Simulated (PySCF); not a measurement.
**NbF₃: singlet, from a T-shaped start**

Aim: relax NbF₃ as a singlet from a hand-made T-shaped geometry, check by its vibrations whether the end is a minimum, and collect its spectrum and constants.

Method: B3LYP, basis Nb def2-SVP with ECP28, F def2-SVP, scalar-relativistic core potentials, no spin–orbit coupling, density fitting; program: PySCF 2.14.0.

## (1) The system as given

4 atoms, charge 0, spin multiplicity 1.

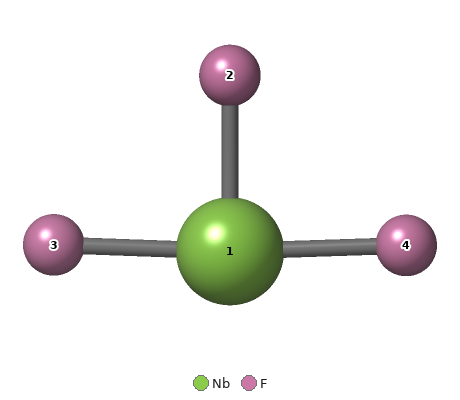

As it starts; niobium green, fluorine pink; atoms are numbered from 1 in the order of the file.

Z-matrix (Å, degrees; charge 0 multiplicity 1):
```
Nb
F  1 2.1100
F  1 2.1100 2 88.00
F  1 2.1100 2 88.00 3 180.00
```

## (2) Finding the electronic state

The steps below are one call of a driver around PySCF. For each, scf.py gives the equivalent set-up of the SCF; relaxations use the driver's own optimiser. After this first run the driver tries any further starts and a stability analysis.

Input file scf.py:

```python
from pyscf import gto, scf, dft
mol = gto.M(atom='''
Nb     0.000000     0.000000     0.000000
F      0.000000     0.000000     2.110000
F      2.108700     0.000000     0.073600
F     -2.108700     0.000000     0.073600''',
    basis={'Nb': 'def2-SVP', 'F': 'def2-SVP'},
    ecp={'Nb': 'def2-SVP'},
    charge=0, spin=0)
mf = dft.RKS(mol, xc='B3LYP')
mf.grids.atom_grid = (50, 194)
aux = {'Nb': 'def2-universal-JKFIT', 'F': 'def2-universal-JKFIT'}
mf = mf.density_fit(auxbasis=aux)
mf.conv_tol = 1e-08
mf.diis_space = 10
mf.max_cycle = 60
mf.init_guess = 'minao'
mf.verbose = 4
mf.kernel()
```

Command:

```bash
OMP_NUM_THREADS=2 python axn.py task.json out
```

Standard output:

```text
init E= -348.94855657406
  HOMO = -0.605114380772062  LUMO = -0.598217737404747  gap/eV = 0.18767
cycle= 1 E= -356.041273793164  delta_E= -7.09  |g|= 0.908  |ddm|= 3.67
  HOMO = -0.0543982742642193  LUMO = -0.0162313432575338  gap/eV = 1.03858
cycle= 2 E= -355.564544350354  delta_E= 0.477  |g|= 1.27  |ddm|=  3.4
  HOMO = -0.264248694680446  LUMO = -0.242572033213686  gap/eV = 0.58985
cycle= 3 E= -356.179692093062  delta_E= -0.615  |g|= 0.757  |ddm|= 3.09
  HOMO = -0.257095911781661  LUMO = -0.225537559083316  gap/eV = 0.85875
cycle= 4 E= -356.294075413261  delta_E= -0.114  |g|= 0.162  |ddm|= 0.458
  HOMO = -0.230378374664152  LUMO = -0.178929025490149  gap/eV = 1.40001
cycle= 5 E= -356.300671973792  delta_E= -0.0066  |g|= 0.0811  |ddm|= 0.244
  HOMO = -0.227798345759137  LUMO = -0.172923677799922  gap/eV = 1.49322
cycle= 6 E= -356.301755812491  delta_E= -0.00108  |g|= 0.046  |ddm|= 0.0922
  HOMO = -0.229453787994387  LUMO = -0.174675858477517  gap/eV = 1.49058
cycle= 7 E= -356.302144895352  delta_E= -0.000389  |g|= 0.00575  |ddm|= 0.0314
  HOMO = -0.230564032412776  LUMO = -0.175557083810208  gap/eV = 1.49682
cycle= 8 E= -356.302153489578  delta_E= -8.59e-06  |g|= 0.00126  |ddm|= 0.00532
  HOMO = -0.230810897544568  LUMO = -0.17579760490138  gap/eV = 1.49699
cycle= 9 E= -356.302153997108  delta_E= -5.08e-07  |g|= 0.000147  |ddm|= 0.00155
  HOMO = -0.230850921586235  LUMO = -0.175836513671477  gap/eV = 1.49702
cycle= 10 E= -356.302154004419  delta_E= -7.31e-09  |g|= 3.24e-05  |ddm|= 0.000251
  HOMO = -0.230841520046333  LUMO = -0.175828257655883  gap/eV = 1.49699
Extra cycle  E= -356.302154003309  delta_E= 1.11e-09  |g|= 8.2e-05  |ddm|= 8.81e-05
converged SCF energy = -356.302154003309
```

This step, with its further starts and checks, ran for 18 s (2 threads of Intel Xeon at 2.50GHz (Skylake/Cascade Lake), shared host).

Energies from each starting density:

```tsv
start	energy (Eh)
the minimal-basis guess	-356.302154
a thermally smeared density	-356.313123
a smeared PBE density	-356.313123
```

The first run landed in a state that is too high. Following the other starts and the instabilities gains 28.8 kJ/mol (-356.31312 Eh), and the work goes on from there.

## (3) T-shaped start, singlet: relaxation

The program finds C2v symmetry in the start, which this walk keeps. Threshold on the gradient: 0.0003 Eh/bohr, with a further test on the energy change.

Edit scf.py of step 2 so:

```diff
@@ -3,4 +3,4 @@
-Nb     0.000000     0.000000     0.000000
-F      0.000000     0.000000     2.110000
-F      2.108700     0.000000     0.073600
-F     -2.108700     0.000000     0.073600''',
+Nb     0.000000     0.000000    -0.286076
+F      0.000000     0.000000     1.823924
+F      2.108700     0.000000    -0.212476
+F     -2.108700     0.000000    -0.212476''',
@@ -17 +16,0 @@
-mf.init_guess = 'minao'
```

The optimiser's trace:

```tsv
step	energy (Eh)	change (kJ/mol)	largest symmetric gradient (Eh/bohr)
0	-356.313123	0.00	0.11707
1	-356.385685	-190.51	0.06944
2	-356.400483	-229.36	0.09887
3	-356.417531	-274.12	0.01866
4	-356.424598	-292.68	0.03142
5	-356.430576	-308.37	0.01305
6	-356.432020	-312.16	0.00903
7	-356.432130	-312.45	0.00273
8	-356.432177	-312.58	0.00170
9	-356.432189	-312.61	0.00013
10	-356.432189	-312.61	0.00001
```

The walk took 45 s.

Positions (Å) and forces (eV/Å) along the way:

```
step 0
Nb   0.000   0.000  -0.286   0.000   0.000   6.020
F    0.000   0.000   1.824   0.000   0.000  -4.332
F    2.109   0.000  -0.212  -4.259   0.000  -0.844
F   -2.109   0.000  -0.212   4.259   0.000  -0.844
step 1
Nb   0.000   0.000  -0.153   0.000   0.000   3.571
F    0.000   0.000   1.758   0.000   0.000  -2.286
F    1.959   0.000  -0.246  -2.298   0.000  -0.642
F   -1.959   0.000  -0.246   2.298   0.000  -0.642
step 5
Nb   0.000   0.000   0.222   0.000   0.000   0.460
F    0.000   0.000   2.084   0.000   0.000  -0.671
F    1.680   0.000  -0.597  -0.668   0.000   0.105
F   -1.680   0.000  -0.597   0.668   0.000   0.105
step 10
Nb   0.000   0.000   0.273   0.000   0.000   0.000
F    0.000   0.000   2.119   0.000   0.000   0.000
F    1.604   0.000  -0.640   0.000   0.000   0.000
F   -1.604   0.000  -0.640   0.000   0.000   0.000
```

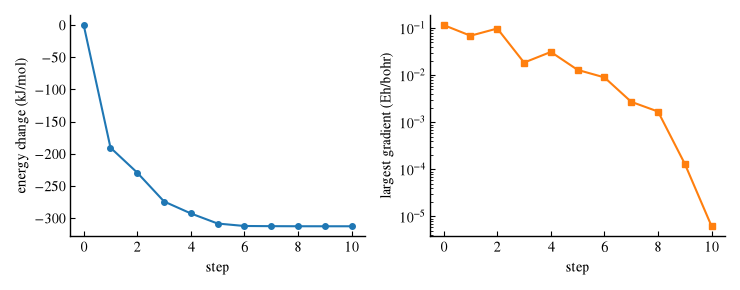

Energy and largest gradient along the walk.

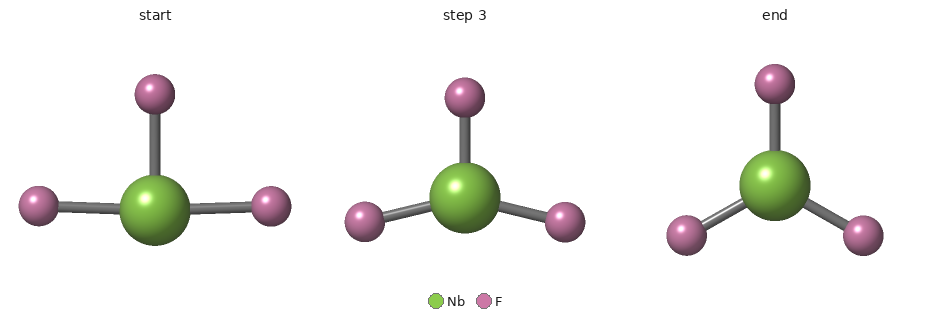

Start and end of the relaxation, with a step between.

After 10 steps and 312.6 kJ/mol it ends at D3h: Nb–F 1.845 Å (×3); F–Nb–F 119.7° (×2), F–Nb–F 120.7°.

## (4) Hessian and properties

On the finer grid the gradient is checked again; gradients at displacements of ±0.02 bohr then give force constants and infrared intensities.

Edit scf.py of step 3 so:

```diff
@@ -3,4 +3,4 @@
-Nb     0.000000     0.000000    -0.286076
-F      0.000000     0.000000     1.823924
-F      2.108700     0.000000    -0.212476
-F     -2.108700     0.000000    -0.212476''',
+Nb     0.000000     0.000000    -0.000000
+F      0.000000     0.000000     1.846039
+F      1.598716     0.000000    -0.923019
+F     -1.598716     0.000000    -0.923019''',
@@ -11 +11 @@
-mf.grids.atom_grid = (50, 194)
+mf.grids.atom_grid = (75, 302)
@@ -14 +14 @@
-mf.conv_tol = 1e-08
+mf.conv_tol = 1e-10
```

The driver hands on the density of the step before, so the log starts near convergence.

SCF at the final geometry:

```text
init E= -356.43210567797
  HOMO = -0.209942036526268  LUMO = -0.109924884851349  gap/eV = 2.72161
cycle= 1 E= -356.432105677935  delta_E= 3.56e-11  |g|= 1.48e-05  |ddm|= 2e-05
  HOMO = -0.209938656845679  LUMO = -0.109921331759914  gap/eV = 2.72161
cycle= 2 E= -356.432105677742  delta_E= 1.92e-10  |g|= 3.46e-05  |ddm|= 3.9e-05
  HOMO = -0.209940646114799  LUMO = -0.109923327621599  gap/eV = 2.72161
cycle= 3 E= -356.43210567798  delta_E= -2.38e-10  |g|= 1.06e-06  |ddm|= 2.53e-05
  HOMO = -0.209940821427914  LUMO = -0.109923547294347  gap/eV = 2.72161
cycle= 4 E= -356.432105677982  delta_E= -1.25e-12  |g|= 2.36e-07  |ddm|= 1.44e-06
  HOMO = -0.209940846029411  LUMO = -0.109923582248639  gap/eV = 2.72161
Extra cycle  E= -356.432105677982  delta_E= -3.41e-13  |g|= 5.11e-07  |ddm|= 4.87e-07
converged SCF energy = -356.432105677982
```

The whole step took 44 s.

Geometry: D3h; Nb–F 1.846 Å (×3); F–Nb–F 120.0° (×3).

Modes, for the most abundant isotopes:

```tsv
symmetry	ω (cm⁻¹)	IR (km/mol)
a2''	134	1.9
e'	165	17.6
a1'	693	0.0
e'	746	324
```

All wavenumbers are real: a minimum.

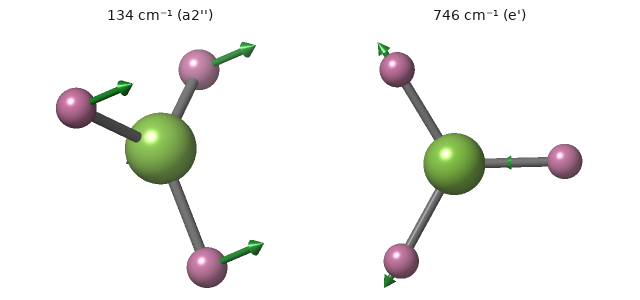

How the atoms move in 2 of the modes.

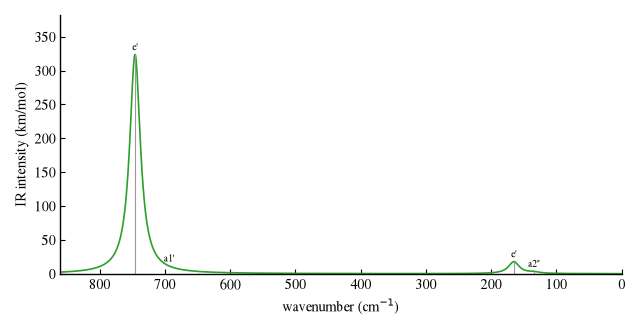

The harmonic infrared spectrum (widths in cm⁻¹). Lines are broadened to a width of 20 cm⁻¹ (Lorentzian).

Properties at this point:

- Dipole moment: 0.00 D
- Highest occupied level: -5.71 eV
- Lowest empty level: -2.99 eV
- Rotational constants: 0.1736, 0.1736, 0.08679 cm⁻¹
- Zero-point energy: 15.8 kJ/mol
- Principal polarisabilities: 34.4, 34.4, 52.0 bohr³
- Atomisation energy without zero-point energy: 1800 kJ/mol
- Principal traceless quadrupole moments about the centre of mass: -0.76, -0.76, 1.53 D Å
- Entropy at 298.15 K and 1 bar: 301.3 J/(mol K)
- Heat capacity Cp at 298.15 K: 66.8 J/(mol K)
- Enthalpy at 298.15 K above 0 K: 15.73 kJ/mol
- Rotational symmetry number: 6

Populations by atom (charges in e):

| atom | Mulliken | Löwdin | polar tensor | Mayer order to Nb1 |
| --- | --- | --- | --- | --- |
| Nb1 | 0.94 | 0.33 | 1.62 | – |
| F2,3,4 | -0.31 | -0.11 | -0.54 | 1.17 |

Mulliken populations on Nb1 (outside its core potential): s 2.76, p 6.29, d 2.92, f 0.10.

## (5) A spin-polarised start

A stability analysis found the closed shell of the lowest minimum unstable towards spin polarisation, so the unrestricted solution is followed.

The program finds D3h symmetry in the start, which may break. The walk stops when the largest gradient is under 0.0003 Eh/bohr and the energy has settled too.

Edit scf.py of step 4 so:

```diff
@@ -10,2 +10,2 @@
-mf = dft.RKS(mol, xc='B3LYP')
-mf.grids.atom_grid = (75, 302)
+mf = dft.UKS(mol, xc='B3LYP')
+mf.grids.atom_grid = (50, 194)
@@ -14 +14 @@
-mf.conv_tol = 1e-10
+mf.conv_tol = 1e-08
```

The optimiser's trace:

```tsv
step	energy (Eh)	change (kJ/mol)	largest gradient (Eh/bohr)
0	-356.434581	0.00	0.01019
1	-356.434959	-0.99	0.00345
2	-356.435120	-1.41	0.00256
3	-356.435217	-1.67	0.00232
4	-356.435228	-1.70	0.00312
5	-356.435279	-1.83	0.00095
6	-356.435286	-1.85	0.00079
7	-356.435309	-1.91	0.00106
8	-356.435342	-2.00	0.00165
9	-356.435375	-2.08	0.00157
10	-356.435399	-2.15	0.00056
11	-356.435405	-2.16	0.00046
12	-356.435408	-2.17	0.00045
13	-356.435408	-2.17	0.00022
```

The walk took 2 min.

Positions (Å) and forces (eV/Å) along the way:

```
step 0
Nb   0.000   0.000   0.000   0.524   0.000  -0.067
F    0.000   0.000   1.846  -0.149   0.000   0.323
F    1.599   0.000  -0.923   0.085   0.000  -0.105
F   -1.599   0.000  -0.923  -0.461   0.000  -0.150
step 1
Nb   0.011   0.000  -0.002   0.177   0.000  -0.102
F   -0.011   0.000   1.855  -0.115   0.000   0.021
F    1.609   0.000  -0.933  -0.020   0.000  -0.012
F   -1.609   0.000  -0.920  -0.042   0.000   0.092
step 7
Nb   0.036  -0.003  -0.023   0.035   0.011  -0.055
F   -0.058   0.001   1.833   0.010  -0.004   0.050
F    1.643   0.001  -0.945   0.005  -0.003   0.020
F   -1.621   0.001  -0.865  -0.049  -0.003  -0.015
step 13
Nb   0.003   0.000  -0.047  -0.004  -0.001   0.011
F   -0.004   0.000   1.817  -0.001   0.001  -0.010
F    1.655   0.000  -0.890  -0.001   0.000  -0.002
F   -1.654   0.000  -0.881   0.006   0.000   0.001
```

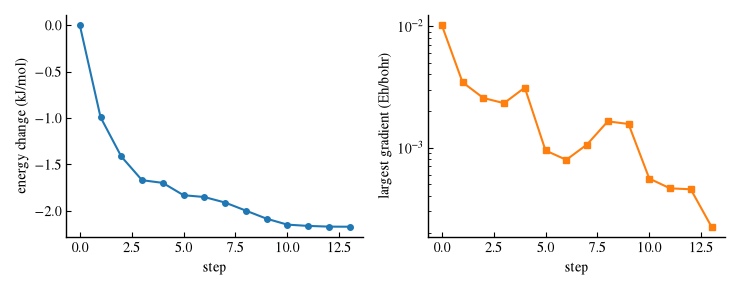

How energy and gradient fall.

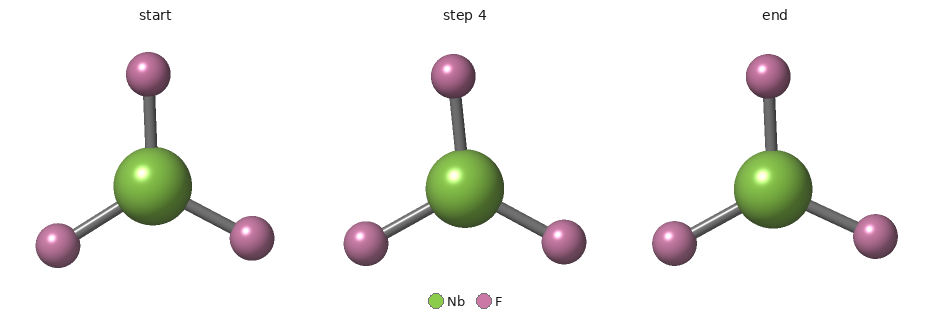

Start and end of the relaxation, with a step between.

It settles in C2v symmetry, 2.2 kJ/mol below the start, after 13 steps: Nb–F 1.855 Å (×2), Nb–F 1.864 Å; F–Nb–F 116.5°, F–Nb–F 117.3°, F–Nb–F 126.2°.

## (6) Frequencies

The point was taken to the finer grid, but the Hessian ran out of time, so its nature is unknown.

## (7) Summary of results

| quantity | value |
| --- | --- |
| minimum | singlet, D3h (closed shell, unstable towards spin polarisation) |
| geometry | Nb–F 1.846 Å (×3); F–Nb–F 120.0° (×3) |
| wavenumbers (cm⁻¹) | 134 (a2''), 165 (e'), 693 (a1'), 746 (e') |
| dipole moment | 0.00 D |
| highest occupied, lowest empty level | -5.71, -2.99 eV |
| polar-tensor charge of Nb1 | +1.62 e |
| zero-point energy | 15.8 kJ/mol |

The T-shaped start (C2v) ends in a minimum of D3h symmetry. In the infrared the band at 746 cm⁻¹ (e', stretch) leads. The dipole vanishes although Nb1 carries +1.6 e by the polar tensor: the bond dipoles cancel. The first SCF alone would have been 29 kJ/mol too high. Only this shape and spin were tried, so other structures or states may lie lower. Spin polarisation would lower this closed shell, so its numbers describe a constrained state.

The search up to here ran for 5.6 min (2 threads of Intel Xeon at 2.50GHz (Skylake/Cascade Lake), shared host).
